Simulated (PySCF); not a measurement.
## NMR shielding calculation of C₅H₁₀Si

C₅H₁₀Si, computed with GIAO PBE0/pcSseg-1 NMR shielding, non-relativistic, gas phase (PySCF 2.14.0).

The geometry comes from this level: GFN2-xTB, NEB image 5 of 0 to 8. It belongs to a series of runs on one base structure; here: NEB image 5 of 0 to 8. Figures and captions count atoms from 1; the log counts them from 0 in places.

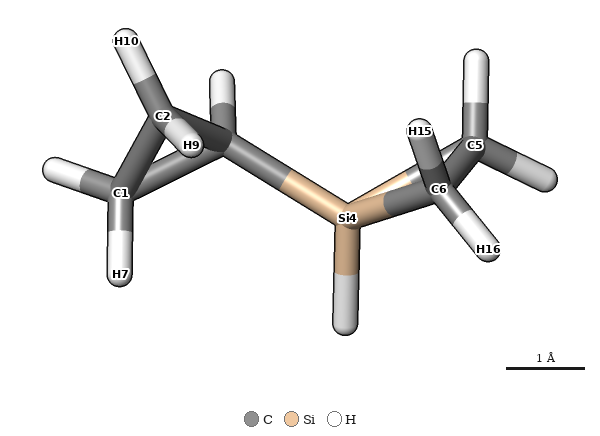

The structure as given in the input (stick view, seen at a tilt; atoms are numbered from 1 in the order of the input).

## Input
```
{"job": {"kind": "nmr", "xc": "PBE0", "basis": "pcSseg-1", "pop": false}, "charge": 0, "multiplicity": 1}
C      2.236000    -0.639300    -0.033900
C      1.768300     0.712100     0.387900
C      0.883900    -0.486900     0.607700
Si    -0.681900    -0.694500    -0.408900
C     -2.315700    -0.106100     0.321000
C     -1.739200     0.825800    -0.762000
H      2.287100    -0.864200    -1.088800
H      3.020200    -1.109100     0.542100
H      1.490300     1.416500    -0.381500
H      2.235900     1.170700     1.246600
H      0.832500    -0.832300     1.633800
H     -0.679100    -1.789500    -1.370000
H     -3.242300    -0.597900     0.064000
H     -2.355600     0.304800     1.319700
H     -1.430700     1.803100    -0.417200
H     -2.317200     0.895900    -1.672000
```

The first line tells a small driver script what to run in PySCF; the rest is the geometry in Å.

Run as:
```bash
OMP_NUM_THREADS=1 python <driver script> task.json out
```

## Log
```
coarse grid: 13256 points
cycle   1  E = -485.4792123468  dE =  7.156e-01  |g| = 4.643e-01  |ddm| = 3.534e+00
cycle   2  E = -485.4367089402  dE =  4.250e-02  |g| = 6.103e-01  |ddm| = 1.016e+00
cycle   3  E = -485.5391559805  dE = -1.024e-01  |g| = 4.955e-02  |ddm| = 6.442e-01
cycle   4  E = -485.5396319560  dE = -4.760e-04  |g| = 3.042e-02  |ddm| = 8.570e-02
cycle   5  E = -485.5398747360  dE = -2.428e-04  |g| = 4.588e-03  |ddm| = 3.173e-02
cycle   6  E = -485.5398795119  dE = -4.776e-06  |g| = 1.152e-03  |ddm| = 5.739e-03
final grid: 121688 points
cycle   7  E = -485.5762053287  dE = -3.284e-05  |g| = 8.364e-03  |ddm| = 2.498e-02
cycle   8  E = -485.5761942819  dE =  1.105e-05  |g| = 1.066e-02  |ddm| = 1.649e-02
cycle   9  E = -485.5762237576  dE = -2.948e-05  |g| = 4.912e-04  |ddm| = 9.283e-03
cycle  10  E = -485.5762238039  dE = -4.634e-08  |g| = 2.709e-04  |ddm| = 8.577e-04
cycle  11  E = -485.5762238235  dE = -1.958e-08  |g| = 5.052e-05  |ddm| = 3.017e-04
cycle  12  E = -485.5762238241  dE = -5.437e-10  |g| = 1.685e-05  |ddm| = 6.099e-05
```

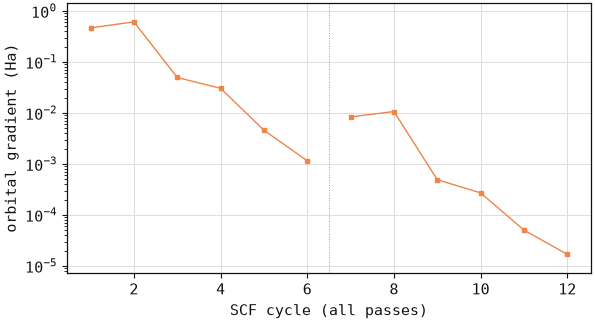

Convergence of the self-consistent field: orbital gradient against the SCF cycle. The dotted line marks the change from a coarse to the final integration grid. The first 6 cycles use a coarse grid, the final grid takes over at cycle 7, and the field converges after 12 cycles in all.

```
converged SCF energy = -485.5762238241

GIAO shielding tensors (ppm)
atom      isotropic    diamagn.    paramagn.     s11        s22        s33       span
  0 C      181.731     254.214     -72.483    153.170    176.257    215.767     62.597
  1 C      179.175     250.717     -71.542    146.951    175.656    214.917     67.966
  2 C      193.692     252.667     -58.975    159.442    188.071    233.562     74.120
  3 Si     461.490     881.984    -420.494    338.356    345.318    700.796    362.439
  4 C      189.813     256.148     -66.336    169.910    184.821    214.707     44.797
  5 C      189.459     255.324     -65.865    168.909    182.392    217.076     48.167
  6 H       31.348      31.617      -0.270     25.165     28.792     40.086     14.921
  7 H       30.991      30.245       0.746     24.869     26.371     41.732     16.862
  8 H       31.329      31.867      -0.538     25.019     29.639     39.329     14.311
  9 H       31.080      30.520       0.561     25.162     26.317     41.762     16.600
 10 H       31.769      31.895      -0.126     23.551     28.946     42.809     19.258
 11 H       28.565      29.479      -0.914     22.169     26.317     37.207     15.038
 12 H       31.161      30.395       0.766     25.466     26.696     41.321     15.856
 13 H       31.052      32.323      -1.270     25.990     27.712     39.455     13.466
 14 H       31.229      32.841      -1.612     26.515     27.897     39.275     12.760
 15 H       31.370      30.964       0.406     25.535     27.075     41.500     15.965
```

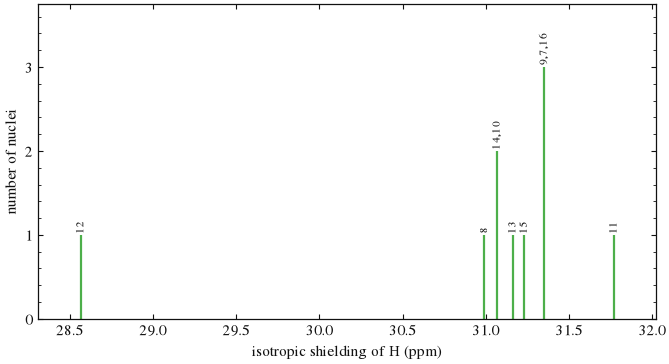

Isotropic shieldings of the hydrogen nuclei in this fixed geometry, labelled by atom number; shielding grows to the right, so chemical shift grows to the left. The least shielded is H12 (28.6 ppm), the most shielded H11 (31.8 ppm).

## Key numbers

| quantity | value |
| --- | --- |
| outcome | converged |
| total energy | −485.576224 hartree |
| HOMO | −6.61 eV |
| LUMO | 0.59 eV |
| dipole moment | 0.86 D |
| isotropic shielding, C | 179.2 to 193.7 ppm |
| isotropic shielding, Si | 461.5 ppm |
| isotropic shielding, H | 28.6 to 31.8 ppm |
| hardware | 1 CPU thread, shared host |
| wall time | 49 s |
| peak memory | 0.8 GiB |

Hardware: one thread of Intel Xeon at 2.5 GHz. The machine was shared with other jobs.
